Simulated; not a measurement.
Consider IrS2 (1T sheet).

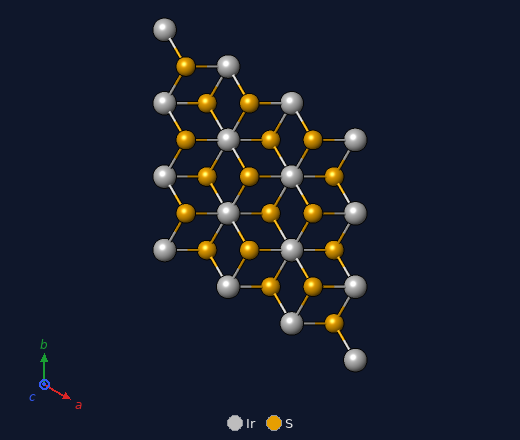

The structure (iridium light grey, sulfur orange). 3×3×1 cells are drawn. Some periodic images of atoms are drawn too.

The cell holds 3 atoms: 1 Ir and 2 S. Its edges and angles: a = 3.514 Å, b = 3.514 Å, c = 29.617 Å, α = 90.0°, β = 90.0°, γ = 120.0°. Vacuum lies along c.

```xyz
3
Lattice="0.0000 2.4848 2.4848 2.4848 -2.4848 0.0000 17.0995 17.0995 -17.0995" Properties=species:S:1:pos:R:3
Ir    5.4584    5.4584   -5.4584
S     7.7894    5.3046   -5.3046
S     5.6122    5.6122   -3.1274
```

The structure was relaxed with LDA. The structure was generated from a model, not taken from a measurement. The runs that relaxed it are not among those shown. The program's search for lower electronic states was switched off, so nothing shows that the state found is the lowest. Spin-orbit coupling is left out unless a run names it. PAW set soft_2, made with PBE.

A constrained-RPA run (non-magnetic LDA; Ir t2g + anion p, bands v9 to v1, 6×6×1 mesh, medium accuracy) builds 9 functions on bands 7.3 eV wide, with 17.0 electrons in the window. The bare on-site interaction is 14.2 eV and the bare J 0.58 eV.

Estimate U, U′ and J.

On the Ir t2g shell, U = 3.75 eV (26 % of the bare value), U′ = 2.90 eV, J = 0.41 eV.

The parent state is non-magnetic and the interaction static (zero frequency); U depends on the window and the orbitals, so it belongs to this model alone. Spin-orbit coupling, which is strong for atoms this heavy, is left out. A window that holds the anion p bands defines a model with explicit ligands; its U belongs to that model and is not the U of DFT+U.

Cost of the run (SCF and constrained RPA, LDA, IrS2, 3 atoms, k-mesh 12×12×1, cutoff 420 eV, screening k-mesh 6×6×1): 4.2 min of wall time on 4 threads of Arm Neoverse V2, shared host.

[Paths, hosts, dates, memory and timing lines, banners, echoed tables and standing remarks are left out of the program output.]

[Logs are printed without paths, hosts, clocks, repeated set-up lines and the standing remarks that a program may print on its own settings, such as how far it seeks lower states.]

[Runs of the session that timed out or met a known fault of the program may be left out.]

[Hosts, paths, dates, database ids (printed as entryN), source tags and the programs' standing remarks are cut or masked in the printed files.]
